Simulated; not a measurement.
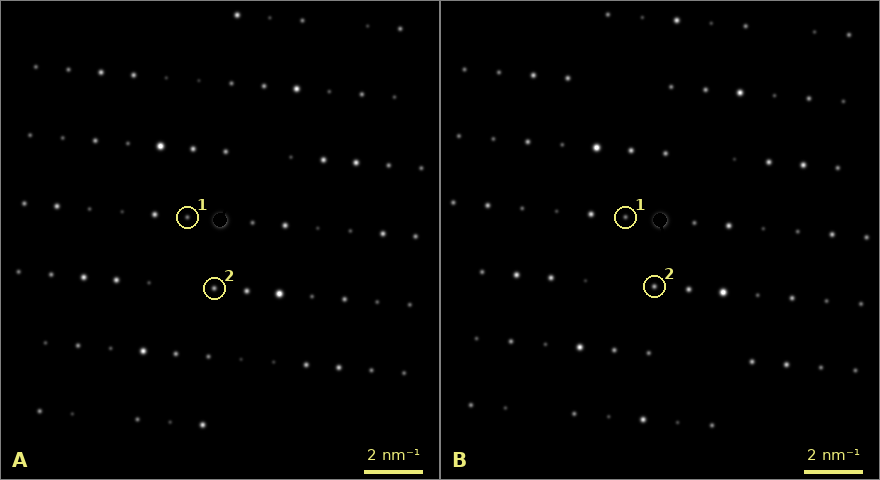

Kinematic electron diffraction patterns (200 kV, B = 0.5 Å², same scale) along [100] of the run's own cell, for the start and the end of one relaxation of Tl2Br3 with DFT r2SCAN, scalar-relativistic, plane waves, PAW. k mesh 12×12×6. The start is a generated model structure, and the relaxation ends in the nearest stationary point of its symmetry, not necessarily the ground state. Spot 1 is 0 0 -1 and spot 2 is 0 1 0 in both.

Start structure:

```
Tl Br
1.0
     4.93887    0.00000    0.00000
    -2.46944    4.27719    0.00000
     0.00000    0.00000    8.26255
Tl Br
2 3
Direct
  0.33333 0.66667 0.20501
  0.66667 0.33333 0.79499
  0.00000 0.00000 0.00000
  0.33333 0.66667 0.65919
  0.66667 0.33333 0.34081
```

Question: Which pattern belongs to the start structure, and which to the relaxed one?

Answer: B is the start: its cell gives d(1) = 8.263 Å, d(2) = 4.277 Å and an angle of 90.0°. A is the relaxed structure, with d(1) = 8.730 Å (+5.7 %), d(2) = 4.166 Å (-2.6 %) and 90.0°.

Question: What did the relaxation do to the structure and the energy?

Answer: The volume changed by +0.2 % to 34.99 Å³ an atom; with the mean shift removed, the atoms moved by up to 0.06 Å relative to the cell; the space group stayed P-3m1 (No. 164); the free energy fell by 1.4 meV an atom. Relaxed cell: a = 4.811 Å, b = 4.811 Å, c = 8.730 Å, α = 90.00°, β = 90.00°, γ = 120.00°.

Cost: the r2SCAN cell relaxation behind this (5 atoms in its input) took 9.9 min of wall time on one thread of AMD EPYC 7R43 (Zen 3), with a peak memory of 1.2 GiB. Launch command: `dft run input.yaml --threads 1 --pin off --max-ram 2560MiB --backend cpu --events-out ev --progress --plain --runs-dir out`. The host was shared, and the program was a development build.
